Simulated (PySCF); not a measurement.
# SiO (SMILES O=[Si]): r2SCAN/STO-3G

What is the energy change on altering one bond length of SiO at r2SCAN/STO-3G? The job is set up through a Python script.

Program for the calculation: PySCF 2.14.0.

32 further runs of the same task are left out: 14 that didn't finish, 18 set aside as unsound or not needed.

### Step 1. The molecule

SiO: 2 atoms, total charge 0, spin state singlet. SMILES: `O=[Si]`. The coordinates come from a PBE0-D4/def2-TZVP relaxation.

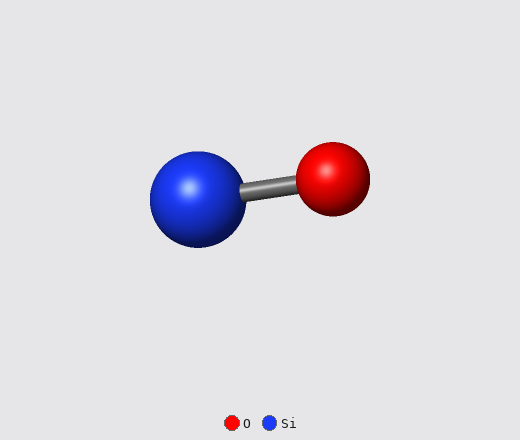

Viewed from a chosen angle; oxygen red, silicon blue.

### Step 2. The energy at r2SCAN/STO-3G

Input file run.py:

```python
from pyscf import gto, dft

mol = gto.M(
    atom='''
O       -0.640700       0.231500      -0.324000
Si       0.640700      -0.231500       0.324000
''',
    verbose=3,
    max_memory=1860,
    spin=0,
    charge=0,
    basis='sto-3g',
)

mf = dft.RKS(mol, xc='r2scan')
mf.conv_tol = 1e-10
mf.grids.level = 5
mf.kernel()
if not mf.converged:
    mf = mf.newton().run(mf.mo_coeff, mf.mo_occ)

etot = mf.e_tot
print('E(%s) = %.9f' % ('R2SCAN', etot))
```

Started as:

```sh
$ OMP_NUM_THREADS=1 python run.py
```

Output:

```text
converged SCF energy = -360.242426596014
E(R2SCAN) = -360.242426596
```

It took 1.9 s on 1 thread of Arm Neoverse V1, shared host; peak memory 0.16 GiB.

### Step 3. The distorted shape, same level

Input file job.py:

```python
from pyscf import gto, dft

mol = gto.Mole()
mol.atom = '''
O       -1.281407       0.463003      -0.648004
Si       0.640700      -0.231500       0.324000
'''
mol.max_memory = 1860
mol.verbose = 4
mol.basis = 'sto-3g'
mol.build()

mf = dft.RKS(mol)
mf.xc = 'r2scan'
mf.conv_tol = 1e-10
mf.grids.level = 5
mf.kernel()
if not mf.converged:
    mf = mf.newton().run(mf.mo_coeff, mf.mo_occ)

etot = mf.e_tot
print('E(%s) = %.9f' % ('R2SCAN', etot))
```

Started as:

```sh
$ OMP_NUM_THREADS=1 python job.py
```

Output:

```text
PySCF version 2.14.0

[INPUT] num. atoms = 2
[INPUT] num. electrons = 22
[INPUT] charge = 0
[INPUT] spin (= nelec alpha-beta = 2S) = 0
[INPUT] symmetry False subgroup None
[INPUT] Mole.unit = angstrom
[INPUT] Symbol           X                Y                Z      unit          X                Y                Z       unit  Magmom
[INPUT]  1 O     -1.281407000000   0.463003000000  -0.648004000000 AA   -2.421508284101   0.874948864852  -1.224550087623 Bohr   0.0
[INPUT]  2 Si     0.640700000000  -0.231500000000   0.324000000000 AA    1.210747528009  -0.437471597837   0.612271264359 Bohr   0.0

nuclear repulsion = 26.1887889122574
number of shells = 8
number of NR pGTOs = 42
number of NR cGTOs = 14
basis = sto-3g
ecp = {}

[... 75 lines left out ...]
SCF not converged.
SCF energy = -358.728683842938
[... 59 lines left out ...]
converged SCF energy = -360.02901688151
E(R2SCAN) = -360.029016882
```

Wall time 10 s (1 thread of Arm Neoverse V1, shared host); peak memory 0.2 GiB.

### Step 4. Summary of results

Level: r2SCAN/STO-3G.

```
                                                          quantity          value
                                         first shape: total energy  -360.24243 Eh
                                        first shape: dipole moment         1.22 D
                                          first shape: HOMO energy       -3.25 eV
                                          first shape: LUMO energy        2.73 eV
                                        first shape: HOMO–LUMO gap        5.98 eV
                                     distorted shape: total energy  -360.02902 Eh
                                    distorted shape: dipole moment         2.33 D
                                      distorted shape: HOMO energy       -0.95 eV
                                      distorted shape: LUMO energy        0.74 eV
                                    distorted shape: HOMO–LUMO gap        1.68 eV
energy change with the O1–Si2 bond stretched from 1.509 to 2.263 Å       5.807 eV
```

In words: With the O1–Si2 bond stretched from 1.509 to 2.263 Å the energy rises by 5.81 eV (560 kJ/mol). The first shape isn't relaxed at this level, so the change isn't measured from a minimum. A restricted reference can't describe the breaking bond well at this length. The minimal basis adds a large error of its own.
